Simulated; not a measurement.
**C$_{2}$H$_{10}$AlNO: nudged elastic band (part 1 of 2)**

The run: nudged elastic band of C$_{2}$H$_{10}$AlNO. Method and program: RKS PBE0-D4/6-31G*.

It belongs to a series of runs on one base structure; here: band between the two ends.

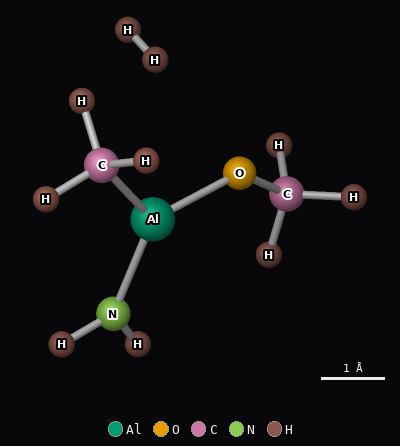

The input geometry (ball-and-stick view, seen at a tilt). Sticks mark near contacts.

Key numbers:

```tsv
quantity	value
outcome	converged
highest image above the start	1.025 eV
highest image above the end	0.698 eV
hardware	2 threads of Arm Neoverse V1, 24 GiB of memory available, shared host
wall time	16 min (CPU time 31 min)
peak memory	0.24 GiB
```

Whether the highest image is a saddle point, and of what order, was not checked.

The input:
```yaml
crystal:
  periodic: [false, false, false]
  atoms:
    - { symbol: Al, position_ang: [-0.319704, -0.417444, -0.516681] }
    - { symbol: O, position_ang: [1.132956, 0.188243, 0.160611] }
    - { symbol: C, position_ang: [1.721893, 1.453531, 0.108458] }
    - { symbol: C, position_ang: [-0.834118, -2.249426, -0.103179] }
    - { symbol: "N", position_ang: [-1.288157, 0.655111, -1.555865] }
    - { symbol: H, position_ang: [0.131835, 0.335158, 2.383826] }
    - { symbol: H, position_ang: [-0.218677, 0.485408, 3.025096] }
    - { symbol: H, position_ang: [1.709839, 1.922064, 1.102675] }
    - { symbol: H, position_ang: [2.769363, 1.37039, -0.209981] }
    - { symbol: H, position_ang: [1.215583, 2.139871, -0.588789] }
    - { symbol: H, position_ang: [-0.943543, -2.384992, 0.979479] }
    - { symbol: H, position_ang: [-1.78134, -2.53664, -0.573264] }
    - { symbol: H, position_ang: [-0.067759, -2.95948, -0.43645] }
    - { symbol: H, position_ang: [-1.059786, 1.608359, -1.80059] }
    - { symbol: H, position_ang: [-2.168186, 0.389747, -1.975346] }
basis:
  gaussian: { orbitals: "6-31G*" }
hamiltonian:
  xc: pbe0
  dispersion: d4
neb:
  order_check: false
  images: 7
  f_tol: 0.03
  max_iterations: 60
  final_atoms:
    - { symbol: Al, position_ang: [-1.01026251, -0.18187643, 0.3683843] }
    - { symbol: O, position_ang: [0.72824967, 0.60144738, 1.08896572] }
    - { symbol: C, position_ang: [1.72091944, 0.94972586, 0.11011027] }
    - { symbol: C, position_ang: [-0.42970141, -2.01843898, -0.0491734] }
    - { symbol: "N", position_ang: [-1.31801306, 0.94132774, -1.02979351] }
    - { symbol: H, position_ang: [0.46618817, 1.39410456, 1.58064236] }
    - { symbol: H, position_ang: [-1.83548974, 0.21237853, 1.69641165] }
    - { symbol: H, position_ang: [2.55460745, 1.46009069, 0.59916978] }
    - { symbol: H, position_ang: [2.06898842, 0.0065492, -0.31177949] }
    - { symbol: H, position_ang: [1.27117995, 1.56408352, -0.67444412] }
    - { symbol: H, position_ang: [0.12773126, -2.47308862, 0.77958405] }
    - { symbol: H, position_ang: [-1.29195951, -2.66940701, -0.24359095] }
    - { symbol: H, position_ang: [0.20887755, -2.07671721, -0.94097783] }
    - { symbol: H, position_ang: [-2.04238503, 1.64635984, -0.98171228] }
    - { symbol: H, position_ang: [-1.21873166, 0.64336091, -1.99179656] }
  initial_path:
    images:
      - { positions_ang: [[-0.319704, -0.417444, -0.516681], [1.132956, 0.188243, 0.160611], [1.721893, 1.453531, 0.108458], [-0.834118, -2.249426, -0.103179], [-1.288157, 0.655111, -1.555865], [0.131835, 0.335158, 2.383826], [-0.218677, 0.485408, 3.025096], [1.709839, 1.922064, 1.102675], [2.769363, 1.37039, -0.209981], [1.215583, 2.139871, -0.588789], [-0.943543, -2.384992, 0.979479], [-1.78134, -2.53664, -0.573264], [-0.067759, -2.95948, -0.43645], [-1.059786, 1.608359, -1.80059], [-2.168186, 0.389747, -1.975346]] }
      - { positions_ang: [[-0.45086427, -0.40213883, -0.44638834], [1.06765037, 0.34261283, 0.22791226], [1.82055921, 1.44541528, 0.1945561], [-0.79270928, -2.26552066, -0.06669441], [-1.40073293, 0.63622328, -1.52997498], [0.06446421, 0.45566906, 2.09316792], [-0.42415084, 0.50811776, 2.65036069], [1.95153522, 1.72201742, 1.16410294], [2.75097487, 1.31149574, -0.26496446], [1.41260816, 2.23315747, -0.32791033], [-0.75567019, -2.4194034, 0.98603039], [-1.74639212, -2.60496771, -0.41617225], [-0.06870551, -2.92451984, -0.50788417], [-1.16289103, 1.5870112, -1.77747772], [-2.26547686, 0.37473041, -1.97866363]] }
      - { positions_ang: [[-0.58202454, -0.38683367, -0.37609569], [1.00234474, 0.49698265, 0.29521353], [1.91922542, 1.43729956, 0.2806542], [-0.75130055, -2.28161532, -0.03020981], [-1.51330887, 0.61733556, -1.50408496], [-0.00290657, 0.57618012, 1.80250984], [-0.62962467, 0.53082753, 2.27562538], [2.19323144, 1.52197084, 1.22553087], [2.73258674, 1.25260148, -0.31994792], [1.60963333, 2.32644394, -0.06703166], [-0.56779739, -2.45381481, 0.99258178], [-1.71144424, -2.67329541, -0.2590805], [-0.06965203, -2.88955968, -0.57931833], [-1.26599607, 1.56566341, -1.75436545], [-2.36276773, 0.35971381, -1.98198127]] }
      - { positions_ang: [[-0.71318481, -0.3715285, -0.30580303], [0.93703911, 0.65135248, 0.36251479], [2.01789163, 1.42918384, 0.3667523], [-0.70989183, -2.29770998, 0.00627478], [-1.6258848, 0.59844784, -1.47819494], [-0.07027736, 0.69669117, 1.51185176], [-0.83509851, 0.55353729, 1.90089007], [2.43492766, 1.32192426, 1.28695881], [2.7141986, 1.19370722, -0.37493139], [1.80665849, 2.41973041, 0.19384701], [-0.37992458, -2.48822621, 0.99913316], [-1.67649636, -2.74162312, -0.10198875], [-0.07059854, -2.85459953, -0.6507525], [-1.3691011, 1.54431561, -1.73125317], [-2.46005859, 0.34469722, -1.9852989]] }
      - { positions_ang: [[-0.84434508, -0.35622334, -0.23551037], [0.87173347, 0.8057223, 0.42981605], [2.11655784, 1.42106811, 0.45285039], [-0.66848311, -2.31380464, 0.04275937], [-1.73846073, 0.57956012, -1.45230493], [-0.13764814, 0.81720223, 1.22119368], [-1.04057234, 0.57624705, 1.52615477], [2.67662388, 1.12187768, 1.34838675], [2.69581047, 1.13481297, -0.42991485], [2.00368365, 2.51301687, 0.45472568], [-0.19205178, -2.52263761, 1.00568455], [-1.64154848, -2.80995082, 0.055103], [-0.07154506, -2.81963937, -0.72218666], [-1.47220614, 1.52296781, -1.7081409], [-2.55734946, 0.32968062, -1.98861654]] }
      - { positions_ang: [[-0.88582444, -0.31263661, -0.0845367], [0.83586252, 0.75465357, 0.59460347], [2.01764824, 1.30323255, 0.36716536], [-0.60878768, -2.23996323, 0.01977618], [-1.63334881, 0.67000203, -1.34667707], [0.01331094, 0.96142782, 1.31105585], [-1.23930169, 0.48527992, 1.56871899], [2.64611978, 1.20643094, 1.1610825], [2.53910496, 0.85274702, -0.40038101], [1.82055773, 2.27578354, 0.17243323], [-0.11210602, -2.51025036, 0.94915943], [-1.55415124, -2.77481487, -0.01957049], [-0.0014394, -2.63390883, -0.77688445], [-1.61475086, 1.55381582, -1.52653374], [-2.22269501, 0.4081007, -1.98941154]] }
      - { positions_ang: [[-0.9273038, -0.26904988, 0.06643697], [0.79999157, 0.70358484, 0.75939089], [1.91873864, 1.18539699, 0.28148033], [-0.54909226, -2.16612181, -0.00320701], [-1.5282369, 0.76044393, -1.24104922], [0.16427001, 1.1056534, 1.40091802], [-1.43803104, 0.39431279, 1.61128321], [2.61561567, 1.29098419, 0.97377826], [2.38239945, 0.57068108, -0.37084717], [1.6374318, 2.0385502, -0.10985922], [-0.03216026, -2.49786311, 0.8926343], [-1.466754, -2.73967892, -0.09424397], [0.06866625, -2.44817829, -0.83158224], [-1.75729559, 1.58466383, -1.34492659], [-1.88804056, 0.48652077, -1.99020655]] }
      - { positions_ang: [[-0.96878316, -0.22546316, 0.21741063], [0.76412062, 0.65251611, 0.9241783], [1.81982904, 1.06756143, 0.1957953], [-0.48939683, -2.09228039, -0.02619021], [-1.42312498, 0.85088584, -1.13542136], [0.31522909, 1.24987898, 1.49078019], [-1.63676039, 0.30334566, 1.65384743], [2.58511156, 1.37553744, 0.78647402], [2.22569393, 0.28861514, -0.34131333], [1.45430588, 1.80131686, -0.39215167], [0.0477855, -2.48547587, 0.83610918], [-1.37935676, -2.70454297, -0.16891746], [0.1387719, -2.26244775, -0.88628004], [-1.89984031, 1.61551183, -1.16331943], [-1.55338611, 0.56494084, -1.99100156]] }
      - { positions_ang: [[-1.01026251, -0.18187643, 0.3683843], [0.72824967, 0.60144738, 1.08896572], [1.72091944, 0.94972586, 0.11011027], [-0.42970141, -2.01843898, -0.0491734], [-1.31801306, 0.94132774, -1.02979351], [0.46618817, 1.39410456, 1.58064236], [-1.83548974, 0.21237853, 1.69641165], [2.55460745, 1.46009069, 0.59916978], [2.06898842, 0.0065492, -0.31177949], [1.27117995, 1.56408352, -0.67444412], [0.12773126, -2.47308862, 0.77958405], [-1.29195951, -2.66940701, -0.24359095], [0.20887755, -2.07671721, -0.94097783], [-2.04238503, 1.64635984, -0.98171228], [-1.21873166, 0.64336091, -1.99179656]] }
```

Run as:
```bash
dft run input.yaml --threads 2 --pin off --max-ram 3072MiB --backend cpu --events-out ev --progress --plain --runs-dir out
```

What the program printed:
```
Engine: dft, aarch64-unknown-linux-gnu
Functional definition: PBE0
  parameter a = 0.25
  parameter kappa = 0.804
  parameter beta = 0.06672455060314922
  exchange = (1 - a)*pbe_x(kappa = kappa, mu = beta*pi^2/3) + a*exact_x
  correlation = pbe_c(beta = beta)
1143 factors; integrals over basis functions are off by at most 7.2e-4 eV
mean field evaluation 1: about -12349.6231 eV, gradient 7.9e1 eV
mean field evaluation 2: about -12338.3015 eV, gradient 1.1e2 eV
mean field evaluation 4: about -12362.0286 eV, gradient 4.3e0 eV
mean field evaluation 8: about -12362.0809 eV, gradient 4.0e-2 eV
mean field -12362.08093776 eV, -454.2980951431 hartree, gradient 1.4e-5 eV, S^2 0.000000; 0 other end points of the search recorded, 0 dependent functions left out
the calculation of the forces begins
reference -12362.08096803 eV, -454.2980962557 hartree; 25, 25 occupied and 74, 74 virtual orbitals, 1143 factors
1143 factors; integrals over basis functions are off by at most 3.8e-4 eV
mean field evaluation 16: about -12350.4814 eV, gradient 7.4e1 eV
mean field -12361.73368251 eV, -454.2853337481 hartree, gradient 2.6e-5 eV, S^2 0.000000; 0 other end points of the search recorded, 0 dependent functions left out
[... from here on the field's lines of each further geometry are left out, up to the last ...]
NEB iter   1: max|band force component| = 1.149e1 eV/Å  barrier→ = 3.5813 eV  barrier← = 3.2538 eV  Δτ_max = 0.2000 Å  (228 SCF iters)
NEB iter   2: max|band force component| = 2.443e0 eV/Å  barrier→ = 1.3434 eV  barrier← = 1.0158 eV  Δτ_max = 0.2000 Å  (197 SCF iters)
NEB iter   3: max|band force component| = 5.471e0 eV/Å  barrier→ = 1.2588 eV  barrier← = 0.9313 eV  Δτ_max = 0.1019 Å  (198 SCF iters)
NEB iter   4: max|band force component| = 8.332e-1 eV/Å  barrier→ = 1.1327 eV  barrier← = 0.8052 eV  Δτ_max = 0.1980 Å  (198 SCF iters)
NEB iter   5: max|band force component| = 1.293e0 eV/Å  barrier→ = 1.0761 eV  barrier← = 0.7486 eV  Δτ_max = 0.0999 Å  (193 SCF iters)
NEB iter   6: max|band force component| = 6.299e-1 eV/Å  barrier→ = 0.9377 eV  barrier← = 0.6101 eV  Δτ_max = 0.2000 Å  (196 SCF iters)
NEB iter   7: max|band force component| = 7.022e-1 eV/Å  barrier→ = 0.7292 eV  barrier← = 0.4017 eV  CI = image 4  Δτ_max = 0.2000 Å  (194 SCF iters)
NEB iter   8: max|band force component| = 6.791e-1 eV/Å  barrier→ = 0.9861 eV  barrier← = 0.6586 eV  CI = image 4  Δτ_max = 0.2000 Å  (191 SCF iters)
NEB iter   9: max|band force component| = 8.331e-1 eV/Å  barrier→ = 1.2344 eV  barrier← = 0.9068 eV  CI = image 4  Δτ_max = 0.0980 Å  (197 SCF iters)
NEB iter  10: max|band force component| = 3.202e-1 eV/Å  barrier→ = 1.1525 eV  barrier← = 0.8250 eV  CI = image 4  Δτ_max = 0.0848 Å  (193 SCF iters)
NEB iter  11: max|band force component| = 2.587e-1 eV/Å  barrier→ = 1.1520 eV  barrier← = 0.8245 eV  CI = image 4  Δτ_max = 0.0784 Å  (190 SCF iters)
NEB iter  12: max|band force component| = 2.558e-1 eV/Å  barrier→ = 1.1417 eV  barrier← = 0.8141 eV  CI = image 4  Δτ_max = 0.0813 Å  (185 SCF iters)
NEB iter  13: max|band force component| = 2.737e-1 eV/Å  barrier→ = 1.1414 eV  barrier← = 0.8139 eV  CI = image 4  Δτ_max = 0.0407 Å  (193 SCF iters)
NEB iter  14: max|band force component| = 1.171e-1 eV/Å  barrier→ = 1.1404 eV  barrier← = 0.8128 eV  CI = image 4  Δτ_max = 0.0804 Å  (183 SCF iters)
NEB iter  15: max|band force component| = 8.994e-2 eV/Å  barrier→ = 1.1386 eV  barrier← = 0.8111 eV  CI = image 4  Δτ_max = 0.0805 Å  (184 SCF iters)
NEB iter  16: max|band force component| = 1.258e-1 eV/Å  barrier→ = 1.1365 eV  barrier← = 0.8090 eV  CI = image 4  Δτ_max = 0.0406 Å  (196 SCF iters)
NEB iter  17: max|band force component| = 9.140e-2 eV/Å  barrier→ = 1.1329 eV  barrier← = 0.8054 eV  CI = image 4  Δτ_max = 0.0406 Å  (187 SCF iters)
NEB iter  18: max|band force component| = 1.402e-1 eV/Å  barrier→ = 1.1283 eV  barrier← = 0.8007 eV  CI = image 4  Δτ_max = 0.0203 Å  (185 SCF iters)
NEB iter  19: max|band force component| = 1.243e-1 eV/Å  barrier→ = 1.1256 eV  barrier← = 0.7981 eV  CI = image 4  Δτ_max = 0.0406 Å  (193 SCF iters)
NEB iter  20: max|band force component| = 1.415e-1 eV/Å  barrier→ = 1.1199 eV  barrier← = 0.7924 eV  CI = image 4  Δτ_max = 0.0811 Å  (195 SCF iters)
NEB iter  21: max|band force component| = 1.847e-1 eV/Å  barrier→ = 1.1074 eV  barrier← = 0.7799 eV  CI = image 4  Δτ_max = 0.0811 Å  (192 SCF iters)
NEB iter  22: max|band force component| = 1.911e-1 eV/Å  barrier→ = 1.0943 eV  barrier← = 0.7668 eV  CI = image 4  Δτ_max = 0.0811 Å  (193 SCF iters)
NEB iter  23: max|band force component| = 2.215e-1 eV/Å  barrier→ = 1.0816 eV  barrier← = 0.7541 eV  CI = image 4  Δτ_max = 0.0811 Å  (195 SCF iters)
NEB iter  24: max|band force component| = 1.986e-1 eV/Å  barrier→ = 1.0692 eV  barrier← = 0.7417 eV  CI = image 4  Δτ_max = 0.0811 Å  (195 SCF iters)
NEB iter  25: max|band force component| = 2.039e-1 eV/Å  barrier→ = 1.0581 eV  barrier← = 0.7306 eV  CI = image 4  Δτ_max = 0.0811 Å  (195 SCF iters)
NEB iter  26: max|band force component| = 1.698e-1 eV/Å  barrier→ = 1.0480 eV  barrier← = 0.7205 eV  CI = image 4  Δτ_max = 0.1617 Å  (195 SCF iters)
NEB iter  27: max|band force component| = 1.445e-1 eV/Å  barrier→ = 1.0334 eV  barrier← = 0.7059 eV  CI = image 4  Δτ_max = 0.1633 Å  (191 SCF iters)
NEB iter  28: max|band force component| = 3.912e-1 eV/Å  barrier→ = 1.0259 eV  barrier← = 0.6984 eV  CI = image 4  Δτ_max = 0.0819 Å  (190 SCF iters)
NEB iter  29: max|band force component| = 3.806e-1 eV/Å  barrier→ = 1.0268 eV  barrier← = 0.6993 eV  CI = image 4  Δτ_max = 0.0409 Å  (194 SCF iters)
NEB iter  30: max|band force component| = 5.497e-2 eV/Å  barrier→ = 1.0258 eV  barrier← = 0.6983 eV  CI = image 4  Δτ_max = 0.0813 Å  (202 SCF iters)
NEB iter  31: max|band force component| = 9.669e-2 eV/Å  barrier→ = 1.0254 eV  barrier← = 0.6978 eV  CI = image 4  Δτ_max = 0.0410 Å  (193 SCF iters)
NEB iter  32: max|band force component| = 1.534e-1 eV/Å  barrier→ = 1.0252 eV  barrier← = 0.6976 eV  CI = image 4  Δτ_max = 0.0205 Å  (193 SCF iters)
NEB iter  33: max|band force component| = 6.330e-2 eV/Å  barrier→ = 1.0251 eV  barrier← = 0.6976 eV  CI = image 4  Δτ_max = 0.0409 Å  (186 SCF iters)
NEB iter  34: max|band force component| = 4.928e-2 eV/Å  barrier→ = 1.0251 eV  barrier← = 0.6976 eV  CI = image 4  Δτ_max = 0.0408 Å  (184 SCF iters)
NEB iter  35: max|band force component| = 4.677e-2 eV/Å  barrier→ = 1.0251 eV  barrier← = 0.6976 eV  CI = image 4  Δτ_max = 0.0817 Å  (185 SCF iters)
```
